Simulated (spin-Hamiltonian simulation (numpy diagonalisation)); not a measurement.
# χT and magnetisation of V²⁺

Computed from a spin Hamiltonian for V²⁺ in a powder, as isolated centres without exchange between them. Spin S = 3/2; g = 1.9689; D = 2280 MHz. χ is taken as moment over field at 1 T.

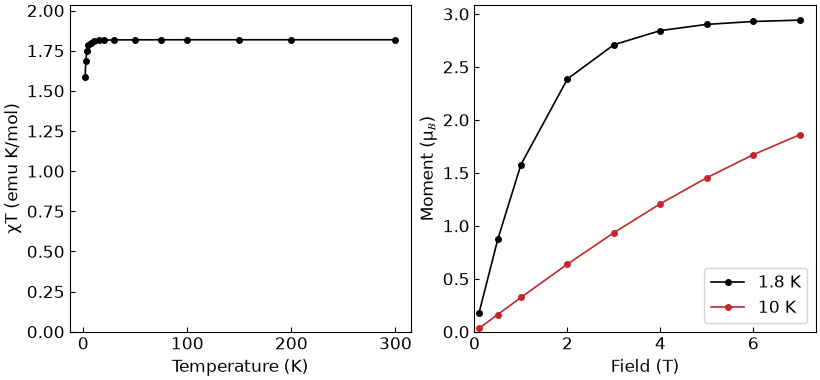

At 300 K χT is 1.818 emu K/mol, an effective moment of 3.81 μ_B. Free spins with S = 3/2 and these g values give the same: N_A μ_B² g² S(S + 1)/3k_B = 1.818. On cooling to 1.8 K it falls by 13 %. The field of 1 T used here begins to saturate the spins at such temperatures, which accounts for it. At 1.8 K and 7 T the moment is 2.94 μ_B, close to the saturation value g S = 2.95 μ_B.
